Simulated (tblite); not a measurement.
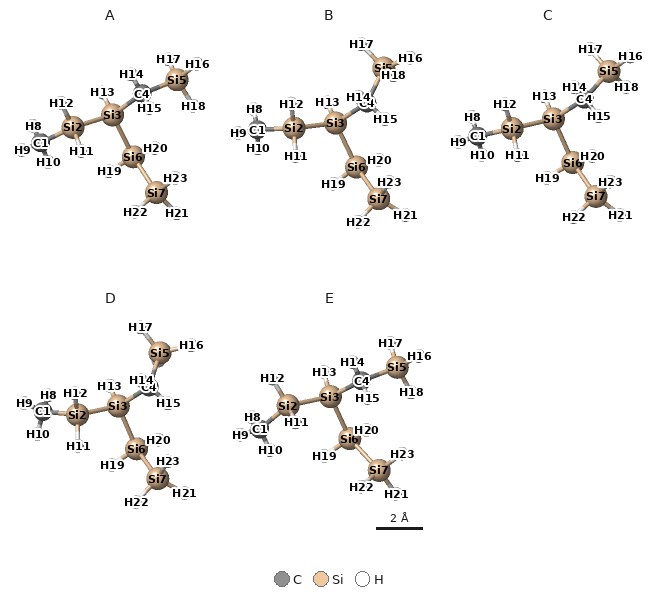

5 geometries from one relaxation of C2H16Si5, in shuffled order. The picture is a ball-and-stick view, seen at a tilt.

Theory: tblite 0.8.0, GFN2-xTB geometry optimisation, gas phase. 

Put them in the order of the run, from the start to the converged end.

D, B, C, A, E. They are steps 0, 82, 143, 178, 287, at +62.4 kJ/mol, +7.80 kJ/mol, +5.57 kJ/mol, +1.87 kJ/mol relative to the last. The atom that moves furthest after the best rigid fit is H18 (2.25 Å). By element the largest moves are H 2.25 Å, Si 1.06 Å, C 0.80 Å. Near-neighbour distances that change, for instance: Si2–Si3 2.234 → 2.330 Å, Si3–Si6 2.243 → 2.335 Å, Si6–Si7 2.226 → 2.314 Å, C1–H10 1.116 → 1.086 Å. Bond angles that change, for instance: Si3–C4–Si5 105.6° → 116.8°, Si6–Si7–H21 107.5° → 115.2°, H14–C4–H15 111.8° → 105.6°. Groups turn about Si3–C4 by about 50°, Si2–Si3 by about 45°, C1–Si2 by about 35°. After 287 geometry steps the energy has fallen by 62.4 kJ/mol.

The GFN2-xTB geometry optimisation behind this (23 atoms in its input) needed 6.4 s of wall time on one thread of Arm Neoverse N1, with a peak memory of 0.18 GiB. The host was shared with other jobs, which can slow a run.
